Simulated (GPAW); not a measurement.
**MoH₄: property calculation**

- system: MoH₄, multiplicity 3, SMILES [H][Mo]([H])([H])[H]
- method: PBE/dzp, UKS, scalar-relativistic datasets (GPAW 26.7.0)

The geometry comes from this level: GFN2-xTB.

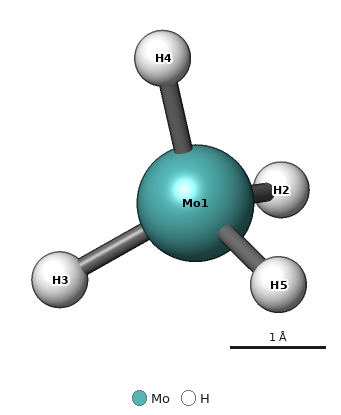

The structure (ball-and-stick view, seen at a tilt; atoms are numbered from 1 in the order of the input). Sticks mark near contacts. Bond lengths as drawn: H–Mo 1.67 Å.

Input (gs.py):
```python
import numpy as np
from ase import Atoms
from ase.units import Bohr, Debye
from gpaw import GPAW

# Geometry
positions_bohr = np.array(
              [[  0.001814,  -0.000661,  -0.000170],
               [  0.017461,  -0.031766,   3.160510],
               [  2.975563,   0.020863,  -1.073005],
               [ -1.503825,   2.586279,  -1.016673],
               [ -1.491013,  -2.574714,  -1.070681]])
atoms = Atoms(['Mo', 'H', 'H', 'H', 'H'], positions=positions_bohr * Bohr)
atoms.center(vacuum=4.5)
atoms.set_initial_magnetic_moments([2.0, 0.0, 0.0, 0.0, 0.0])

# DFT calculator
gpaw_calc = GPAW(mode='lcao',
                 basis='dzp',
                 h=0.18,
                 xc='PBE',
                 occupations={'name': 'fermi-dirac', 'width': 0.01, 'fixmagmom': True},
                 maxiter=150,
                 symmetry='off',
                 txt='-')
atoms.calc = gpaw_calc

energy = atoms.get_potential_energy()
print(f'Energy = {energy:.5f} eV')
forces = atoms.get_forces()
print('Forces (eV/Ang)')
for symbol, f in zip(atoms.symbols, forces):
    print(f'{symbol:2} {f[0]:9.4f} {f[1]:9.4f} {f[2]:9.4f}')
dipole = atoms.get_dipole_moment() / Debye
print(f'Dipole                  {np.linalg.norm(dipole):.3f} D')
print('Moments:', atoms.get_magnetic_moments().round(3))
```

Run on 1 thread of Arm Neoverse V2, 24 GiB of memory available, shared host.

Launch command:
```bash
python3 gs.py
```

The program's output:
```
__  _  _
 | _ |_)|_||  |
 |__||  | ||/\| - 26.7.0

units:  Angstrom and eV
cores:  1
OpenMP: False

Versions:
  Python: 3.12.14
  ASE:    3.29.0
  Numpy:  2.5.5
  Scipy:  1.18.1
  Libxc:  7.0.0

        _gpaw.cpython-312-aarch64-linux-gnu.so

Input parameters:
  mode=LCAO(),
  basis={'default': 'dzp'},
  h=0.18,
  maxiter=150,
  occupations=Occupations(name='fermi-dirac', width=0.01, fixmagmom=True),
  symmetry=Symmetry(point_group=False, time_reversal=False),
  xc=XC(name='PBE')
        .---------------------------.
       /|                           |
      / |                           |
     /  |                           |
    /   |                           |
   /    |                           |
  /     |                           |
 *      |                           |
 |      |                           |
 |      |         H                 |
 |      |                           |
 |      |       H Mo                |
 |      |            H              |
 |      |      H                    |
 |      .---------------------------.
 |     /                           /
 |    /                           /
 |   /                           /
 |  /                           /
 | /                           /
 |/                           /
 *---------------------------*

Atoms  # Å, Bohr magnetons
|   | symbol |        x |        y |        z |    initial magnetic moments |
|---|--------|----------|----------|----------|-----------------------------|
| 0 |     Mo | 5.296750 | 5.862130 | 5.067720 | ( 0.0000,  0.0000,  2.0000) |
| 1 |      H | 5.305030 | 5.845670 | 6.740280 | ( 0.0000,  0.0000,  0.0000) |
| 2 |      H | 6.870390 | 5.873520 | 4.500000 | ( 0.0000,  0.0000,  0.0000) |
| 3 |      H | 4.500000 | 7.231080 | 4.529810 | ( 0.0000,  0.0000,  0.0000) |
| 4 |      H | 4.506780 | 4.500000 | 4.501230 | ( 0.0000,  0.0000,  0.0000) |

Unit cell  # Å
| periodic |         x |         y |         z |   lengths |    angles |
|----------|-----------|-----------|-----------|-----------|-----------|
|       no | 11.370390 |  0.000000 |  0.000000 | 11.370390 | 90.000000 |
|       no |  0.000000 | 11.731080 |  0.000000 | 11.731080 | 90.000000 |
|       no |  0.000000 |  0.000000 | 11.240280 | 11.240280 | 90.000000 |

Number of symmetries: 1
Symmetry operations  # r_c * U_cc + t_c -> r_c
|   | kind |            matrix            |
|---|------|------------------------------|
| 0 |  E   |  1, 0, 0,  0, 1, 0,  0, 0, 1 |

BZ-sampling:
  Number of BZ points: 1
  Number of IBZ points: 1

  Monkhorst-Pack size: [1, 1, 1]
  Monkhorst-Pack shift: [0, 0, 0]

K-points  # in reciprocal-cell coordinates
|   |                                coordinates |     weight |
|---|--------------------------------------------|------------|
| 0 | (  0.00000000,   0.00000000,   0.00000000) | 1.00000000 |

basis functions: 49
Spin-components: 2 (collinear spins)
Bands:           16
Projectors:      18
Spin-degeneracy: 1
Datatype:        <class 'float'>

  Storage: CPU
  Wave functions: 12_544 bytes (12_544 per core)

Parallelization:
  kpt:    1
  domain: 1
  band:   1

Density:
  Valence electrons: 18.0
  Components: 2
  Grid points: [64 64 64]
  Charge: 0.0  # |e|

Potential:
  Grid points: [64 64 64]

species:
  Mo:
    name:    Molybdenum
    Z:       42.0
    valence: 14
    core:    28
    charge:  0.0  # [|e|]
    file:    Mo.PBE.gz
    compensation charges:
      type: gauss
      rc: 0.38  # [Å]
      lmax: 2
    cutoffs:
      filter: 2.16  # [Å]
      core: 1.42  # [Å]
    projectors
    | kind |    occ | energy [eV] | rcut [Å] |
    |------|--------|-------------|----------|
    |   4s |  2.000 |     -64.307 |    1.238 |
    |   5s |  1.000 |      -4.084 |    1.238 |
    |   4p |  6.000 |     -38.491 |    1.296 |
    |   5p |  0.000 |      -1.044 |    1.296 |
    |   4d |  5.000 |      -3.754 |    1.296 |
    |    d |        |      23.458 |    1.296 |

    LCAO basis set for Mo:
      Name: dzp
      File: Mo.dzp.basis.gz
      Number of radial functions: 11
      Number of spherical harmonics: 29
        l=0, rc=3.5469 Bohr: 4s-sz confined orbital
        l=0, rc=10.0469 Bohr: 5s-sz confined orbital
        l=1, rc=4.0781 Bohr: 4p-sz confined orbital
        l=1, rc=14.0938 Bohr: 5p-sz confined orbital
        l=2, rc=7.2031 Bohr: 4d-sz confined orbital
        l=0, rc=2.1250 Bohr: 4s-dz split-valence wave
        l=0, rc=6.1250 Bohr: 5s-dz split-valence wave
        l=1, rc=2.5469 Bohr: 4p-dz split-valence wave
        l=1, rc=8.7656 Bohr: 5p-dz split-valence wave
        l=2, rc=4.2344 Bohr: 4d-dz split-valence wave
        l=1, rc=10.0469 Bohr: p-type Gaussian polarization
      Number of RI-basis functions 0

  H:
    name:    Hydrogen
    Z:       1.0
    valence: 1
    core:    0
    charge:  0.0  # [|e|]
    file:    H.PBE.gz
    compensation charges:
      type: gauss
      rc: 0.15  # [Å]
      lmax: 2
    cutoffs:
      filter: 0.85  # [Å]
      core: 0.53  # [Å]
    projectors
    | kind |    occ | energy [eV] | rcut [Å] |
    |------|--------|-------------|----------|
    |   1s |  1.000 |      -6.494 |    0.476 |
    |    s |        |      20.717 |    0.476 |
    |    p |        |       0.000 |    0.476 |

    LCAO basis set for H:
      Name: dzp
      File: H.dzp.basis.gz
      Number of radial functions: 3
      Number of spherical harmonics: 5
        l=0, rc=6.4219 Bohr: 1s-sz confined orbital
        l=0, rc=3.6094 Bohr: 1s-dz split-valence wave
        l=1, rc=6.4219 Bohr: p-type Gaussian polarization
      Number of RI-basis functions 0

Reference energy: -110184.033280  # eV

eigensolver:
  <gpaw.new.lcao.eigensolver.LCAOEigensolver object at 0xe820938a15e0>
density mixing:
  MSR1-Mixer
  Pratt-step length: 0.05
  Maximum mixing coefficient: 0.75
  Old densities: 10
  SVD Regularization: 0.005
  Good broyden scale: 1.0
  Trust region scale: 1.0
  Backstep threshold: 4.0
  History deletion threshold: 6.0
  Fourier metric: weight=20.0, sigma=0.015

occupation numbers:
  Fixed magnetic moment: 2.000
  Fermi-Dirac:
    width: 0.0100  # eV

FastPoissonSolver using
    Stencil: 6*3+1=19 point O(h^6) finite-difference Laplacian
    FFT axes: []
    FST axes: [np.int64(0), np.int64(1), np.int64(2)]

xc functional:
  name: PBE with 2 nearest neighbor stencil
interpolation: tri-quintic # 5. degree polynomial

        .---------------------------.
       /|                           |
      / |                           |
     /  |                           |
    /   |                           |
   /    |                           |
  /     |                           |
 *      |                           |
 |      |                           |
 |      |         H                 |
 |      |                           |
 |      |       H Mo                |
 |      |            H              |
 |      |      H                    |
 |      .---------------------------.
 |     /                           /
 |    /                           /
 |   /                           /
 |  /                           /
 | /                           /
 |/                           /
 *---------------------------*

Atoms  # Å, Bohr magnetons
|   | symbol |        x |        y |        z |    initial magnetic moments |
|---|--------|----------|----------|----------|-----------------------------|
| 0 |     Mo | 5.296750 | 5.862130 | 5.067720 | ( 0.0000,  0.0000,  2.0000) |
| 1 |      H | 5.305030 | 5.845670 | 6.740280 | ( 0.0000,  0.0000,  0.0000) |
| 2 |      H | 6.870390 | 5.873520 | 4.500000 | ( 0.0000,  0.0000,  0.0000) |
| 3 |      H | 4.500000 | 7.231080 | 4.529810 | ( 0.0000,  0.0000,  0.0000) |
| 4 |      H | 4.506780 | 4.500000 | 4.501230 | ( 0.0000,  0.0000,  0.0000) |

Unit cell  # Å
| periodic |         x |         y |         z |   lengths |    angles |
|----------|-----------|-----------|-----------|-----------|-----------|
|       no | 11.370390 |  0.000000 |  0.000000 | 11.370390 | 90.000000 |
|       no |  0.000000 | 11.731080 |  0.000000 | 11.731080 | 90.000000 |
|       no |  0.000000 |  0.000000 | 11.240280 | 11.240280 | 90.000000 |

Number of symmetries: 1
Symmetry operations  # r_c * U_cc + t_c -> r_c
|   | kind |            matrix            |
|---|------|------------------------------|
| 0 |  E   |  1, 0, 0,  0, 1, 0,  0, 0, 1 |

BZ-sampling:
  Number of BZ points: 1
  Number of IBZ points: 1

  Monkhorst-Pack size: [1, 1, 1]
  Monkhorst-Pack shift: [0, 0, 0]

K-points  # in reciprocal-cell coordinates
|   |                                coordinates |     weight |
|---|--------------------------------------------|------------|
| 0 | (  0.00000000,   0.00000000,   0.00000000) | 1.00000000 |

basis functions: 49
Spin-components: 2 (collinear spins)
Bands:           16
Projectors:      18
Spin-degeneracy: 1
Datatype:        <class 'float'>

  Storage: CPU
  Wave functions: 12_544 bytes (12_544 per core)

Parallelization:
  kpt:    1
  domain: 1
  band:   1

Density:
  Valence electrons: 18.0
  Components: 2
  Grid points: [64 64 64]
  Charge: 0.0  # |e|

Potential:
  Grid points: [64 64 64]

species:
  Mo:
    name:    Molybdenum
    Z:       42.0
    valence: 14
    core:    28
    charge:  0.0  # [|e|]
    file:    Mo.PBE.gz
    compensation charges:
      type: gauss
      rc: 0.38  # [Å]
      lmax: 2
    cutoffs:
      filter: 2.16  # [Å]
      core: 1.42  # [Å]
    projectors
    | kind |    occ | energy [eV] | rcut [Å] |
    |------|--------|-------------|----------|
    |   4s |  2.000 |     -64.307 |    1.238 |
    |   5s |  1.000 |      -4.084 |    1.238 |
    |   4p |  6.000 |     -38.491 |    1.296 |
    |   5p |  0.000 |      -1.044 |    1.296 |
    |   4d |  5.000 |      -3.754 |    1.296 |
    |    d |        |      23.458 |    1.296 |

    LCAO basis set for Mo:
      Name: dzp
      File: Mo.dzp.basis.gz
      Number of radial functions: 11
      Number of spherical harmonics: 29
        l=0, rc=3.5469 Bohr: 4s-sz confined orbital
        l=0, rc=10.0469 Bohr: 5s-sz confined orbital
        l=1, rc=4.0781 Bohr: 4p-sz confined orbital
        l=1, rc=14.0938 Bohr: 5p-sz confined orbital
        l=2, rc=7.2031 Bohr: 4d-sz confined orbital
        l=0, rc=2.1250 Bohr: 4s-dz split-valence wave
        l=0, rc=6.1250 Bohr: 5s-dz split-valence wave
        l=1, rc=2.5469 Bohr: 4p-dz split-valence wave
        l=1, rc=8.7656 Bohr: 5p-dz split-valence wave
        l=2, rc=4.2344 Bohr: 4d-dz split-valence wave
        l=1, rc=10.0469 Bohr: p-type Gaussian polarization
      Number of RI-basis functions 0

  H:
    name:    Hydrogen
    Z:       1.0
    valence: 1
    core:    0
    charge:  0.0  # [|e|]
    file:    H.PBE.gz
    compensation charges:
      type: gauss
      rc: 0.15  # [Å]
      lmax: 2
    cutoffs:
      filter: 0.85  # [Å]
      core: 0.53  # [Å]
    projectors
    | kind |    occ | energy [eV] | rcut [Å] |
    |------|--------|-------------|----------|
    |   1s |  1.000 |      -6.494 |    0.476 |
    |    s |        |      20.717 |    0.476 |
    |    p |        |       0.000 |    0.476 |

    LCAO basis set for H:
      Name: dzp
      File: H.dzp.basis.gz
      Number of radial functions: 3
      Number of spherical harmonics: 5
        l=0, rc=6.4219 Bohr: 1s-sz confined orbital
        l=0, rc=3.6094 Bohr: 1s-dz split-valence wave
        l=1, rc=6.4219 Bohr: p-type Gaussian polarization
      Number of RI-basis functions 0

Reference energy: -110184.033280  # eV

eigensolver:
  <gpaw.new.lcao.eigensolver.LCAOEigensolver object at 0xe820935070b0>
density mixing:
  MSR1-Mixer
  Pratt-step length: 0.05
  Maximum mixing coefficient: 0.75
  Old densities: 10
  SVD Regularization: 0.005
  Good broyden scale: 1.0
  Trust region scale: 1.0
  Backstep threshold: 4.0
  History deletion threshold: 6.0
  Fourier metric: weight=20.0, sigma=0.015

occupation numbers:
  Fixed magnetic moment: 2.000
  Fermi-Dirac:
    width: 0.0100  # eV

FastPoissonSolver using
    Stencil: 6*3+1=19 point O(h^6) finite-difference Laplacian
    FFT axes: []
    FST axes: [np.int64(0), np.int64(1), np.int64(2)]

xc functional:
  name: PBE with 2 nearest neighbor stencil
interpolation: tri-quintic # 5. degree polynomial

Initialization done in: 3.923 s

convergence criteria:
- Maximum [total energy] change in last 3 cyles: 0.0005 eV / valence electron
- Maximum integral of absolute [dens]ity change: 0.0001 electrons / valence electron
- Maximum integral of absolute [eigenst]ate change: 4e-08 eV^2 / valence electron
maximum number of iterations: 150

SCF iterations
|iter     |     time |      energy | eigst |  dens |  magmom |
|---------|----------|-------------|-------|-------|---------|
|iter:   1| 00:00:04 |  -19.763847 |      c|       |  +1.9929|
|iter:   2| 00:00:05 |  -19.636983 |      c| -0.67 |  +1.9932|
|iter:   3| 00:00:06 |  -19.066616 |      c| -0.70 |  +1.9980|
|iter:   4| 00:00:07 |  -19.076709 |      c| -1.28 |  +1.9996|
|iter:   5| 00:00:08 |  -19.059863 |      c| -1.68 |  +1.9996|
|iter:   6| 00:00:09 |  -19.062837 |      c| -2.02 |  +2.0000|
|iter:   7| 00:00:10 |  -19.062995c|      c| -2.65 |  +2.0000|
|iter:   8| 00:00:11 |  -19.063050c|      c| -3.05 |  +2.0000|
|iter:   9| 00:00:12 |  -19.063050c|      c| -4.17c|  +2.0000|

Converged in 9 steps
SCF loop duration: 7.672 s (0.852 s/step)
Energy contributions relative to reference atoms: (reference = -110184.033280)

Energy contributions:
  Kinetic:           9.486632
  Coulomb:         -14.806992
  Zero:              0.016094
  External:          0.000000
  Xc:              -13.758784
  Entropy:          -0.000000
  Spinorbit:         0.000000
  ----------------------------
  Free energy:     -19.063050
  Extrapolated:    -19.063050

dipole moment: (0.001002, -0.000356, -0.000449)  # |e|*Ang

Total magnetic moment: (0.000000, 0.000000, 2.000003)

Local magnetic moments
|        x |        y |         z |
|----------|----------|-----------|
| 0.000000 | 0.000000 |  1.763211 |  # Mo   0
| 0.000000 | 0.000000 | -0.019578 |  # H    1
| 0.000000 | 0.000000 | -0.019597 |  # H    2
| 0.000000 | 0.000000 | -0.019584 |  # H    3
| 0.000000 | 0.000000 | -0.019604 |  # H    4

Fermi levels: -4.720, -5.756
Eigenvalues  # (at kpt = [0.000, 0.000, 0.000])
| band index |      eig [eV] | occ [0-1] |      eig [eV] | occ [0-1] |
|------------|---------------|-----------|---------------|-----------|
|          0 |       -65.930 |     1.000 |       -64.714 |     1.000 |
|          1 |       -40.138 |     1.000 |       -38.791 |     1.000 |
|          2 |       -40.138 |     1.000 |       -38.790 |     1.000 |
|          3 |       -40.137 |     1.000 |       -38.789 |     1.000 |
|          4 |        -8.441 |     1.000 |        -8.194 |     1.000 |
|          5 |        -7.961 |     1.000 |        -7.662 |     1.000 |
|          6 |        -7.960 |     1.000 |        -7.661 |     1.000 |
|          7 |        -7.958 |     1.000 |        -7.659 |     1.000 |
|          8 |        -5.457 |     1.000 |        -3.330 |     0.000 |
|          9 |        -5.457 |     1.000 |        -3.329 |     0.000 |
|         10 |        -2.885 |     0.000 |        -2.349 |     0.000 |
|         11 |        -2.882 |     0.000 |        -2.347 |     0.000 |
|         12 |        -2.880 |     0.000 |        -2.345 |     0.000 |
|         13 |         2.006 |     0.000 |         2.054 |     0.000 |
|         14 |         2.007 |     0.000 |         2.055 |     0.000 |
|         15 |         2.009 |     0.000 |         2.057 |     0.000 |

Gap: 2.127 eV
Transition (v -> c):
  (s=0, k=0, n=9, [0.00, 0.00, 0.00]) -> (s=1, k=0, n=8, [0.00, 0.00, 0.00])
No difference between direct/indirect transitions
vacuum-level: 0.000  # V
Energy = -19.06305 eV

Forces  # eV/Ang
|        x |        y |        z |
|----------|----------|----------|
| -0.01146 | -0.00732 | -0.01083 |  # Mo   0
|  0.00053 | -0.00933 |  0.40482 |  # H    1
|  0.38135 |  0.00286 | -0.13571 |  # H    2
| -0.19203 |  0.32752 | -0.13634 |  # H    3
| -0.18443 | -0.32177 | -0.13138 |  # H    4

Force computation time: 0.355  # s
Forces (eV/Ang)
Mo   -0.0115   -0.0073   -0.0108
H     0.0005   -0.0093    0.4048
H     0.3814    0.0029   -0.1357
H    -0.1920    0.3275   -0.1363
H    -0.1844   -0.3218   -0.1314
Dipole                  0.006 D
Moments: [ 1.763 -0.02  -0.02  -0.02  -0.02 ]
```

Key numbers:

```tsv
quantity	value
outcome	converged
energy relative to the program's reference atoms	−19.0630 eV
basis functions	49
largest force	0.405 eV/Å
dipole moment	0.01 D
wall time	12 s
peak memory	0.94 GiB
```
